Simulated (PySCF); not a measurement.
# Run report: C₆N₄, excited-state calculation

The run: excited-state calculation of C₆N₄ (tetracyanoethylene), SMILES N#CC(C#N)=C(C#N)C#N. Method and program: TDA OLYP/def2-SVPD, vertical, gas phase, core orbitals frozen in the response (PySCF 2.14.0).

The geometry comes from this level: GFN2-xTB. It belongs to a series of runs on one base structure; here: OLYP/def2-SVPD; 25 states, TDA.

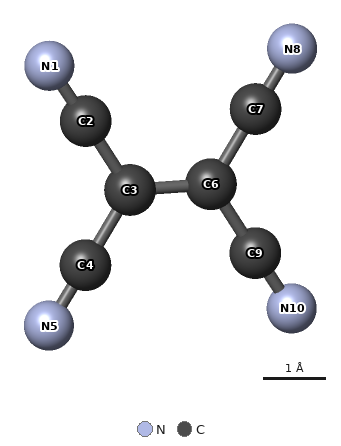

*The structure (ball-and-stick view, seen at a tilt; atoms are numbered from 1 in the order of the input).*

Bond lengths as drawn: C–C 1.36 to 1.42 Å and C–N 1.14 Å.

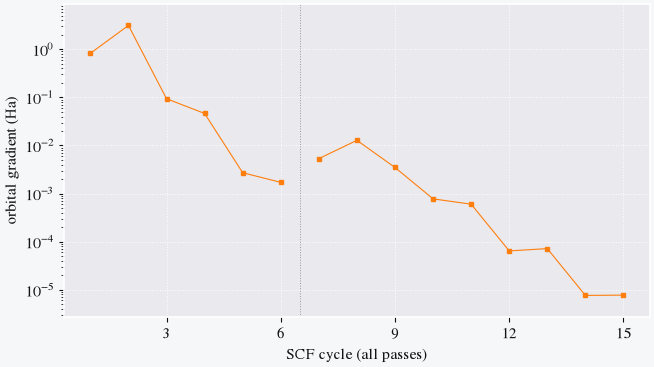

*Convergence of the self-consistent field: orbital gradient against the SCF cycle. The dotted line marks the change from a coarse to the final integration grid.*

The first 6 cycles use a coarse grid, the final grid takes over at cycle 7, and the field converges after 15 cycles in all.

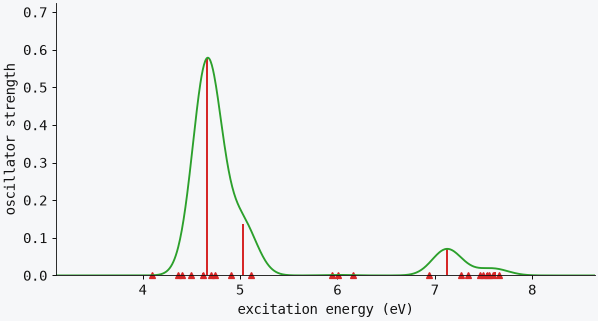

*Computed excitations as sticks (degenerate states added up, dark ones marked on the axis), with a Gaussian envelope of 0.35 eV full width at half maximum, scaled to the tallest.*

Of the 25 states the lowest lies at 4.10 eV (f = 0.000); the strongest line is at 4.67 eV, or 266 nm (f = 0.579).

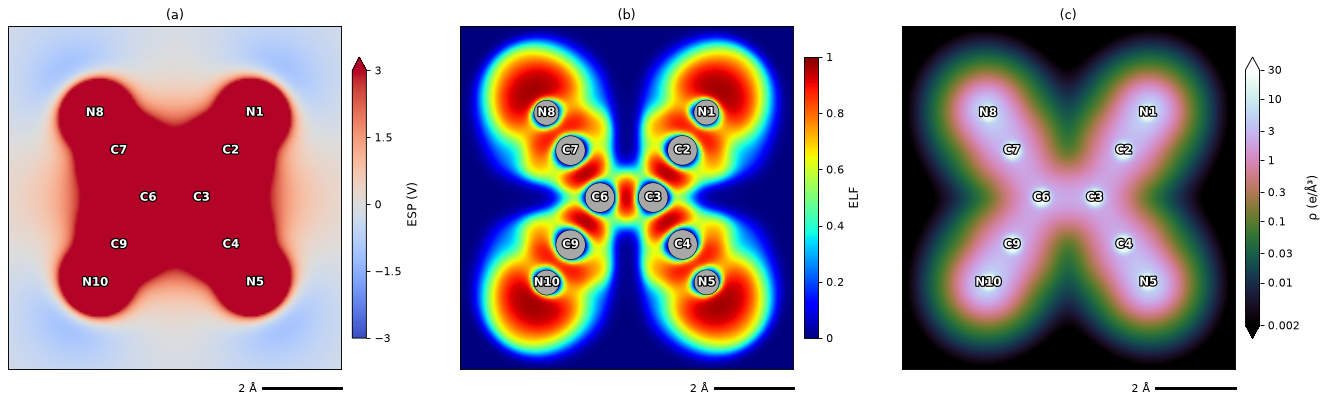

*(a) electrostatic potential; (b) electron localisation function; (c) electron density on the molecular plane. Grey discs, where drawn, cover atomic cores.*

The plane passes through N and C nuclei. C–N (1.14 Å): ρ is about 3.6 e/Å³ halfway; the ELF peaks at about 0.85 between the atoms (a double or triple bond). C–C (1.42 Å): ρ is about 1.9 e/Å³ halfway; the ELF peaks at about 0.95 between the atoms (a shared electron pair).

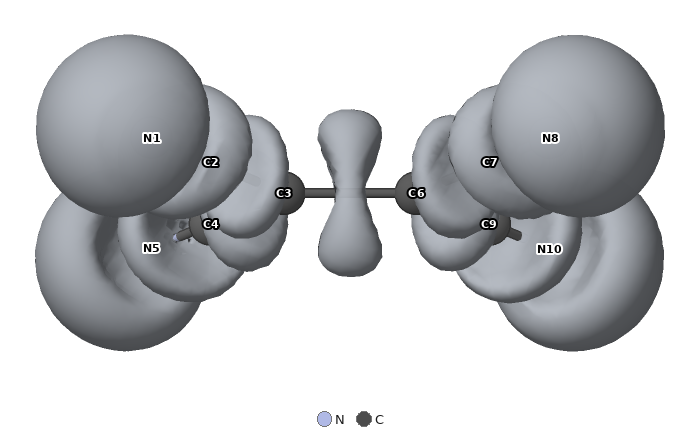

*Isosurface of the ELF at 0.8 (grey), seen from the side. Core shells and regions of very low density are left out.*

Profiles from the grid: C–N (1.14 Å): the ELF peaks at about 0.85 between the atoms; a multiple bond by its length, whose ELF region spreads away from the axis. C–C (1.36 Å): the ELF peaks at about 0.95 between the atoms (localised, shared-pair bonding).

The input and output of the run follow.

**The input**
```
{"job": {"kind": "uv", "xc": "OLYP", "basis": "def2-SVPD", "nstates": 25, "ntriplets": 0, "tda": true}, "charge": 0, "multiplicity": 1}
N      1.929885    -2.230197    -0.429153
C      1.330705    -1.307577    -0.114681
C      0.598243    -0.161593     0.282587
C      1.179712     0.629643     1.304078
N      1.657945     1.261755     2.129193
C     -0.597033     0.161762    -0.286268
C     -1.178308    -0.628934    -1.308275
N     -1.655694    -1.260004    -2.134718
C     -1.328914     1.308438     0.110129
N     -1.927658     2.231362     0.424579
```

The first line tells a small driver script what to run in PySCF; the rest is the geometry in Å.

Launch command:
```bash
OMP_NUM_THREADS=1 python <driver script> task.json out
```

**Log**
```
coarse grid: 10768 points
cycle   1  E = -446.8876063522  dE =  1.700e+00  |g| = 8.241e-01  |ddm| = 7.606e+00
cycle   2  E = -444.6618888853  dE =  2.226e+00  |g| = 3.129e+00  |ddm| = 8.448e+00
cycle   3  E = -447.0537861731  dE = -2.392e+00  |g| = 9.378e-02  |ddm| = 7.194e+00
cycle   4  E = -447.0556090262  dE = -1.823e-03  |g| = 4.628e-02  |ddm| = 4.250e-01
cycle   5  E = -447.0562334357  dE = -6.244e-04  |g| = 2.713e-03  |ddm| = 1.312e-01
cycle   6  E = -447.0562347831  dE = -1.347e-06  |g| = 1.711e-03  |ddm| = 1.172e-02
final grid: 111216 points
cycle   7  E = -447.0903019851  dE = -2.935e-05  |g| = 5.324e-03  |ddm| = 2.370e-01
cycle   8  E = -447.0902697453  dE =  3.224e-05  |g| = 1.279e-02  |ddm| = 3.211e-02
cycle   9  E = -447.0903062572  dE = -3.651e-05  |g| = 3.490e-03  |ddm| = 2.184e-02
cycle  10  E = -447.0903088476  dE = -2.590e-06  |g| = 7.763e-04  |ddm| = 5.301e-03
cycle  11  E = -447.0903089035  dE = -5.588e-08  |g| = 6.013e-04  |ddm| = 1.964e-03
cycle  12  E = -447.0903089883  dE = -8.480e-08  |g| = 6.423e-05  |ddm| = 9.313e-04
cycle  13  E = -447.0903089880  dE =  2.467e-10  |g| = 7.169e-05  |ddm| = 2.140e-04
cycle  14  E = -447.0903089895  dE = -1.464e-09  |g| = 7.631e-06  |ddm| = 1.174e-04
cycle  15  E = -447.0903089895  dE =  3.752e-12  |g| = 7.730e-06  |ddm| = 2.119e-05
converged SCF energy = -447.0903089895

Static polarisability (au): isotropic 93.458, principal 46.568 113.272 120.534

Singlet excitations
state   eV       nm        f      main configurations
  1   4.0951    302.8   0.00000   H-1->L 0.99
  2   4.3673    283.9   0.00000   H-2->L 0.96
  3   4.4049    281.5   0.00000   H-3->L 0.98
  4   4.5008    275.5   0.00000   H-4->L 0.98
  5   4.6209    268.3   0.00650   H-5->L 0.94
  6   4.6663    265.7   0.57875   H->L 0.89
  7   4.6982    263.9   0.00001   H-7->L 0.96
  8   4.7441    261.3   0.00170   H-9->L 0.96
  9   4.9046    252.8   0.00000   H-10->L 0.98
 10   5.0273    246.6   0.13806   H-6->L 0.88
 11   5.1150    242.4   0.00000   H-8->L 0.92
 12   5.9486    208.4   0.00000   H-11->L 0.91
 13   6.0104    206.3   0.00145   H->L+1 1.00
 14   6.1664    201.1   0.00000   H->L+2 1.00
 15   6.9448    178.5   0.00000   H->L+4 1.00
 16   7.1235    174.0   0.07079   H->L+3 0.69, H-1->L+2 0.22
 17   7.2691    170.6   0.00000   H-1->L+1 0.71, H->L+5 0.14, H-2->L+2 0.14
 18   7.3375    169.0   0.00430   H-2->L+1 0.55, H-1->L+2 0.40
 19   7.4693    166.0   0.00000   H-3->L+1 0.84, H-5->L+2 0.14
 20   7.4970    165.4   0.00000   H-4->L+1 0.67, H-2->L+2 0.18, H->L+5 0.10
 21   7.5410    164.4   0.00574   H-5->L+1 0.51, H-3->L+2 0.45
 22   7.5577    164.1   0.00000   H-6->L+1 0.97
 23   7.5986    163.2   0.00000   H->L+5 0.40, H-2->L+2 0.29, H-4->L+1 0.18
 24   7.6156    162.8   0.01049   H-7->L+1 0.50, H-4->L+2 0.47
 25   7.6630    161.8   0.00289   H->L+6 1.00
```

**Key numbers**

| quantity | value |
| --- | --- |
| outcome | converged |
| total energy | −447.090309 hartree |
| HOMO | −8.46 eV |
| LUMO | −5.58 eV |
| dipole moment | 0.00 D |
| mean polarisability | 93.46 a.u. |
| lowest excitation | 4.10 eV |
| hardware | 1 CPU thread, shared host |
| wall time | 63 s |
| peak memory | 0.62 GiB |

**Remarks**

Settings noted for this run: OLYP/def2-SVPD; 25 states, TDA.

Hardware: one thread of Intel Xeon Platinum 8375C. The machine was shared with other jobs.
